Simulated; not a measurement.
**SiHCl$_{2}$: single-point calculation**

SiHCl$_{2}$, multiplicity 2, computed with BLYP/def2-SVP, UKS.

The geometry was optimised with B3LYP/def2-SVP.

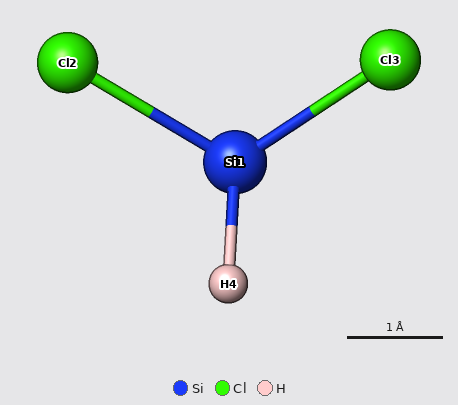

**Figure 1.** The structure (ball-and-stick view, seen on its broad side; atoms are numbered from 1 in the order of the input). Bond lengths as drawn: Cl–Si 2.08 Å and H–Si 1.50 Å.

Results in brief

- outcome: converged
- total energy: −1210.140028 hartree
- basis functions: 59
- ⟨S²⟩: 0.751
- SCF solution under orbital rotations: stable
- hardware: 1 thread of Intel Xeon @ 2.90GHz (Ice Lake), 32 GiB of memory available, shared host
- wall time: 2.2 s
- peak memory: 0.12 GiB

Input file
```yaml
crystal:
  periodic: [false, false, false]
  atoms:
    - symbol: Si
      position_ang: [0.464632, -0.508251, -0.018958]
    - symbol: Cl
      position_ang: [1.626379, -0.199664, -1.715080]
    - symbol: Cl
      position_ang: [-0.609668, -2.280479, -0.182667]
    - symbol: H
      position_ang: [1.389257, -0.640006, 1.151304]
basis:
  gaussian: {orbitals: def2-SVP}
magnetization: {spin_polarized: true, initial_magnetization: 1}
hamiltonian: {xc: {name: BLYP}}
```

Command:
```bash
dft run run.yaml --threads 1 --pin off --max-ram 3480MiB --events-out events.jsonl --progress --plain --runs-dir runs
```

The program's output
```
Functional definition: BLYP
  name "BLYP"
  parameter beta = 0.0042
  parameter a = 0.04918
  parameter b = 0.132
  parameter c = 0.2533
  parameter d = 0.349
  exchange = b88_x(beta = beta)
  correlation = lyp_c(a = a, b = b, c = c, d = d)
644 factors; their error is unknown
mean field evaluation 1: about -32929.0342 eV, gradient 9.9e0 eV
mean field evaluation 2: about -32929.0546 eV, gradient 1.0e1 eV
mean field evaluation 4: about -32929.6394 eV, gradient 4.1e-1 eV
mean field evaluation 8: about -32929.5874 eV, gradient 4.7e-2 eV
mean field evaluation 16: about -32929.5874 eV, gradient 4.6e-5 eV
mean field -32929.58743414 eV, -1210.1400177286 hartree, gradient 4.6e-5 eV, S^2 0.751240; 0 other end points of the search recorded, 0 dependent functions left out
reference -32929.58770132 eV, -1210.1400275474 hartree; 25, 24 occupied and 34, 35 virtual orbitals, 644 factors
Total energy: -32929.58770132 eV, -1210.1400275474 hartree
```
